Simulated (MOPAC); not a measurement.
# C2H8OSi2 (SMILES CC[Si]O[SiH3]): PM3

What is the adiabatic ionisation energy of C2H8OSi2 at PM3? 

Program for the calculation: MOPAC 23.2.5.

6 further runs of the same task are left out: 2 that didn't finish, 4 set aside as unsound or not needed.

### 1 Starting point

The species is C2H8OSi2 (13 atoms), meant as a singlet with charge 0. As SMILES, `CC[Si]O[SiH3]`. All atoms were displaced at random from a relaxed shape. The run starts from this shape.

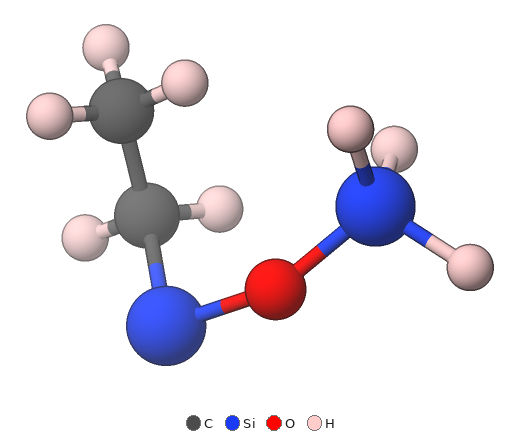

Viewed from a chosen angle; carbon dark grey, silicon blue, oxygen red, hydrogen pink.

### 2 A geometry optimisation at PM3

Contents of job.mop:

```
PM3 BONDS DISP GNORM=0.05 GRADIENTS CYCLES=300 AUX(PRECISION=6) THREADS=1
job C2H8OSi2

C     -1.665069 +1    -0.129429 +1    -0.047706 +1
C     -0.784259 +1    -1.132912 +1     0.687507 +1
Si     0.385490 +1    -0.290919 +1     1.903459 +1
O      1.396345 +1     0.548930 +1     0.896259 +1
Si     1.882152 +1     0.928237 +1    -0.634561 +1
H     -1.095434 +1     0.548115 +1    -0.667077 +1
H     -2.270334 +1     0.464021 +1     0.641426 +1
H     -2.382612 +1    -0.622306 +1    -0.716243 +1
H     -0.176487 +1    -1.721224 +1    -0.022314 +1
H     -1.383811 +1    -1.845579 +1     1.228106 +1
H      1.469807 +1    -0.131108 +1    -1.595582 +1
H      1.262763 +1     2.212958 +1    -1.026529 +1
H      3.347785 +1     1.049131 +1    -0.636027 +1
```

Launch:

```bash
$ mopac job.mop
```

job.out:

```text
MOPAC v23.2.5
PM3 CALCULATION RESULTS
[...]
 *  GNORM      - EXIT WHEN GRADIENT NORM DROPS BELOW 0.050
[...]
           Empirical Formula: C2 H8 O Si2  =    13 atoms
      MOLECULAR POINT GROUP   :   C1
[...]
 CYCLE:     1 TIME:   0.008 TIME LEFT:  2.00D  GRAD.:    88.875 HEAT: -72.37492
[...]
 CYCLE:   170 TIME:   0.000 TIME LEFT:  2.00D  GRAD.:     0.048 HEAT: -76.56851
[...]
     SCF FIELD WAS ACHIEVED
[...]
                              SUM =        -76.56851 KCAL/MOL = FINAL HEAT OF FORMATION
          TOTAL ENERGY            =       -800.16439 EV
          ELECTRONIC ENERGY       =      -2700.53678 EV
          CORE-CORE REPULSION     =       1900.37239 EV
          COSMO AREA              =        155.59 SQUARE ANGSTROMS
          COSMO VOLUME            =        155.94 CUBIC ANGSTROMS
          GRADIENT NORM           =          0.04779          =       0.01325 PER ATOM
          IONIZATION POTENTIAL    =          7.542917 EV
          HOMO LUMO ENERGIES (EV) =         -7.543 -0.937
          NO. OF FILLED LEVELS    =         15
          MOLECULAR WEIGHT        =        104.2556         POINT GROUP:  C1
[...]
                             CARTESIAN COORDINATES
   1    C       -2.158484516    -0.252846299     0.413746112
   2    C       -0.785596441    -0.849693441     0.278111669
   3   Si        0.222319183    -0.019502564     1.648883539
   4    O        1.535348508     0.585173996     0.937668136
   5   Si        2.263667259     0.665953254    -0.575598299
   6    H       -2.128993344     0.844988313     0.340499713
   7    H       -2.613529444    -0.501337565     1.383065207
   8    H       -2.845634907    -0.605930608    -0.367638715
   9    H       -0.369828840    -0.687505254    -0.732672735
  10    H       -0.807570566    -1.943380100     0.426976398
  11    H        2.971663303    -0.614799394    -0.911600274
  12    H        1.284968503     0.948578519    -1.679658654
  13    H        3.282119739     1.769134018    -0.565304295
[...]
              NET ATOMIC CHARGES AND DIPOLE CONTRIBUTIONS
  ATOM NO.   TYPE          CHARGE      No. of ELECS.   s-Pop       p-Pop
    1          C          -0.051552        4.0516     1.12352     2.92803
    2          C          -0.408766        4.4088     1.20120     3.20757
    3         Si           0.463929        3.5361     1.68241     1.85366
    4          O          -0.517503        6.5175     1.72586     4.79164
    5         Si           0.693712        3.3063     0.91889     2.38740
    6          H           0.019877        0.9801     0.98012
    7          H           0.042057        0.9579     0.95794
    8          H           0.020514        0.9795     0.97949
    9          H           0.064060        0.9359     0.93594
   10          H           0.071807        0.9282     0.92819
   11          H          -0.135992        1.1360     1.13599
   12          H          -0.138620        1.1386     1.13862
[...]
 DIPOLE           X         Y         Z       TOTAL
 POINT-CHG.     0.151     0.210     1.024     1.056
 HYBRID         0.549    -0.333    -3.431     3.490
 SUM            0.700    -0.123    -2.407     2.510
[...]
 * JOB ENDED NORMALLY *
[...]
```

Wall time 0.48 s (1 thread of Arm Neoverse N1, shared host).

The path in brief:

```csv
step,energy from the first frame kept (eV),largest force (eV/Å)
0,0.0000,2.5619
7,-0.1366,0.4079
14,-0.1513,0.0586
21,-0.1561,0.0621
28,-0.1595,0.0391
35,-0.1614,0.0279
42,-0.1622,0.0218
49,-0.1661,0.1031
56,-0.1695,0.0290
63,-0.1706,0.0464
70,-0.1715,0.0300
77,-0.1757,0.0795
84,-0.1771,0.0349
91,-0.1774,0.0369
98,-0.1785,0.0580
105,-0.1797,0.0397
112,-0.1815,0.0196
119,-0.1817,0.0074
126,-0.1817,0.0030
133,-0.1817,0.0038
140,-0.1818,0.0028
147,-0.1818,0.0051
154,-0.1818,0.0046
161,-0.1818,0.0378
168,-0.1819,0.0013
169,-0.1819,0.0010
```

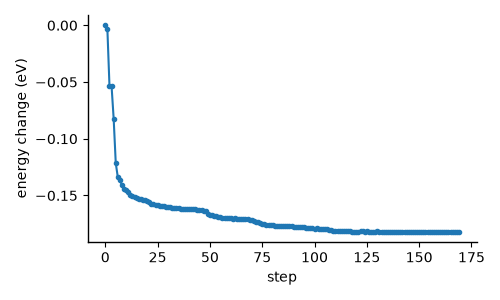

Energy along the run.

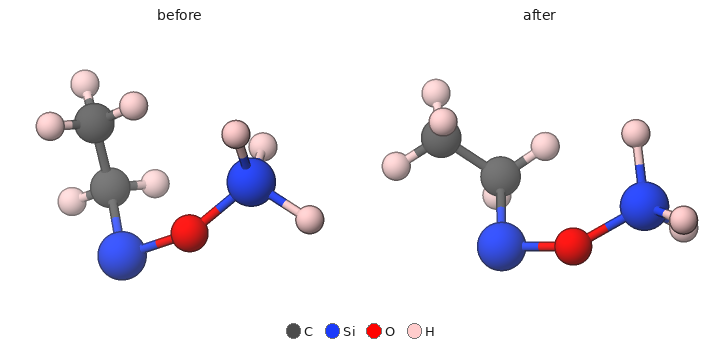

Before and after, at one scale.

After the run. Bond lengths: C1–C2 1.503 Å, C2–Si3 1.893 Å, Si3–O4 1.611 Å, O4–Si5 1.681 Å, C1–H6 1.101 Å, C1–H7 1.099 Å, C1–H8 1.099 Å, C2–H9 1.105 Å, C2–H10 1.104 Å, Si5–H11 1.501 Å, Si5–H12 1.502 Å, Si5–H13 1.501 Å. Some angles: C1–C2–Si3 104.3°, C2–Si3–O4 106.2°, Si3–O4–Si5 140.2°, C1–C2–H9 111.6°, C1–C2–H10 111.3°, Si3–C2–H9 113.4°, Si3–C2–H10 110.3°, C2–C1–H6 111.4°, C2–C1–H7 111.6°, C2–C1–H8 112.3°.

### 3 The doublet cation: a geometry optimisation at PM3

Contents of mol.mop:

```
PM3 GNORM=0.05 CYCLES=300 UHF DOUBLET CHARGE=1 DISP THREADS=1 AUX(PRECISION=6)
C2H8OSi2

C     -2.158485 +1    -0.252846 +1     0.413746 +1
C     -0.785596 +1    -0.849693 +1     0.278112 +1
Si     0.222319 +1    -0.019503 +1     1.648884 +1
O      1.535349 +1     0.585174 +1     0.937668 +1
Si     2.263667 +1     0.665953 +1    -0.575598 +1
H     -2.128993 +1     0.844988 +1     0.340500 +1
H     -2.613529 +1    -0.501338 +1     1.383065 +1
H     -2.845635 +1    -0.605931 +1    -0.367639 +1
H     -0.369829 +1    -0.687505 +1    -0.732673 +1
H     -0.807571 +1    -1.943380 +1     0.426976 +1
H      2.971663 +1    -0.614799 +1    -0.911600 +1
H      1.284969 +1     0.948579 +1    -1.679659 +1
H      3.282120 +1     1.769134 +1    -0.565304 +1
```

Launch:

```bash
$ mopac mol.mop
```

mol.out, cut to the lines that bear on the results:

```text
MOPAC v23.2.5
PM3 CALCULATION RESULTS
[...]
 *  GNORM      - EXIT WHEN GRADIENT NORM DROPS BELOW 0.050
[...]
           Empirical Formula: C2 H8 O Si2  =    13 atoms
      MOLECULAR POINT GROUP   :   C1
[...]
 CYCLE:     1 TIME:   0.008 TIME LEFT:  2.00D  GRAD.:    77.187 HEAT:  92.66364
[...]
 CYCLE:   204 TIME:   0.008 TIME LEFT:  2.00D  GRAD.:     0.448 HEAT:  82.49677
[...]
     SCF FIELD WAS ACHIEVED
[...]
                              SUM =         82.49677 KCAL/MOL = FINAL HEAT OF FORMATION
          TOTAL ENERGY            =       -793.26667 EV
          ELECTRONIC ENERGY       =      -2649.39999 EV
          CORE-CORE REPULSION     =       1856.13332 EV
          COSMO AREA              =        159.08 SQUARE ANGSTROMS
          COSMO VOLUME            =        154.79 CUBIC ANGSTROMS
          GRADIENT NORM           =          0.44841          =       0.12437 PER ATOM
          IONIZATION POTENTIAL    =         12.398685 EV
          ALPHA SOMO LUMO (EV)    =        -12.399 -5.730
          BETA  SOMO LUMO (EV)    =        -14.330 -6.198
          NO. OF ALPHA ELECTRONS  =         15
          NO. OF BETA  ELECTRONS  =         14
          MOLECULAR WEIGHT        =        104.2556         POINT GROUP:  C1
[...]
                             CARTESIAN COORDINATES
[...]
              NET ATOMIC CHARGES AND DIPOLE CONTRIBUTIONS
  ATOM NO.   TYPE          CHARGE      No. of ELECS.   s-Pop       p-Pop
    1          C          -0.090471        4.0905     1.12737     2.96310
    2          C          -0.282263        4.2823     1.18478     3.09748
    3         Si           1.075753        2.9242     1.28707     1.63718
    4          O          -0.554342        6.5543     1.70713     4.84721
    5         Si           0.861413        3.1386     0.89278     2.24581
    6          H           0.041760        0.9582     0.95824
    7          H           0.047965        0.9520     0.95204
    8          H           0.074797        0.9252     0.92520
    9          H           0.094571        0.9054     0.90543
   10          H           0.101336        0.8987     0.89866
   11          H          -0.118267        1.1183     1.11827
   12          H          -0.117849        1.1178     1.11785
[...]
                    (S**2)  =    0.762748
[...]
 * JOB ENDED NORMALLY *
[...]
```

Run time: 0.74 s. Hardware: 1 thread of Arm Neoverse N1, shared host.

The path in brief:

```csv
step,energy from the first frame kept (eV),largest force (eV/Å)
0,0.0000,2.4401
9,-0.2214,0.3691
18,-0.2582,0.1487
27,-0.3361,0.1616
36,-0.3969,0.1731
45,-0.4226,0.0369
54,-0.4305,0.0431
63,-0.4347,0.0410
72,-0.4385,0.0344
81,-0.4390,0.0234
90,-0.4390,0.0083
99,-0.4391,0.0368
108,-0.4392,0.0094
117,-0.4393,0.0238
126,-0.4400,0.0154
135,-0.4397,0.0464
144,-0.4401,0.0040
153,-0.4401,0.0091
162,-0.4404,0.0127
171,-0.4408,0.0042
180,-0.4409,0.0091
189,-0.4409,0.0088
198,-0.4409,0.0187
203,-0.4409,0.0109
```

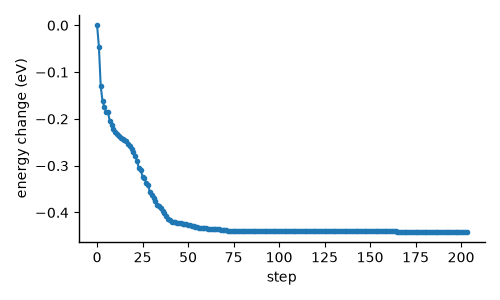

Energy along the run.

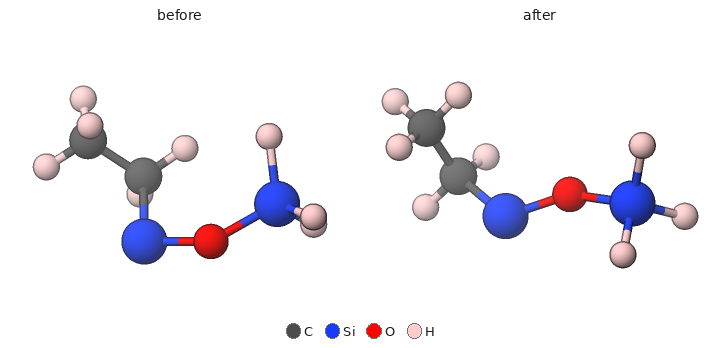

Before and after, at one scale.

After the run. Bond lengths: C1–C2 1.509 Å, C2–Si3 1.833 Å, Si3–O4 1.556 Å, O4–Si5 1.694 Å, C1–H6 1.100 Å, C1–H7 1.100 Å, C1–H8 1.100 Å, C2–H9 1.107 Å, C2–H10 1.106 Å, Si5–H11 1.494 Å, Si5–H12 1.494 Å, Si5–H13 1.494 Å. Some angles: C1–C2–Si3 104.2°, C2–Si3–O4 123.5°, Si3–O4–Si5 149.5°, C1–C2–H9 112.3°, C1–C2–H10 111.5°, Si3–C2–H9 111.4°, Si3–C2–H10 111.4°, C2–C1–H6 112.3°, C2–C1–H7 112.1°, C2–C1–H8 111.0°.

### 4 Summary of results

Level: PM3.

```
                                                               quantity           value
                                    run 1, PM3: total energy at the end    -29.40550 Eh
                                              run 1, PM3: dipole moment          2.51 D
                                                run 1, PM3: HOMO energy        -7.54 eV
                                                run 1, PM3: LUMO energy        -0.94 eV
                                              run 1, PM3: HOMO–LUMO gap         6.61 eV
                                          run 1, PM3: heat of formation  -76.6 kcal/mol
                                doublet cation: total energy at the end    -29.15201 Eh
                             doublet cation: HOMO energy (over α and β)       -12.40 eV
                             doublet cation: LUMO energy (over α and β)        -6.20 eV
                                      doublet cation: heat of formation   82.5 kcal/mol
                                                   doublet cation: ⟨S²⟩           0.763
adiabatic ionisation energy (to the doublet cation, no zero-point term)        6.898 eV
```

What this shows: The adiabatic ionisation energy (to the doublet cation, no zero-point term) is 6.90 eV (666 kJ/mol). The optimisation (run 1, PM3) took 169 steps and changed the energy by -0.182 eV. The optimisation (doublet cation) took 203 steps and changed the energy by -0.441 eV.
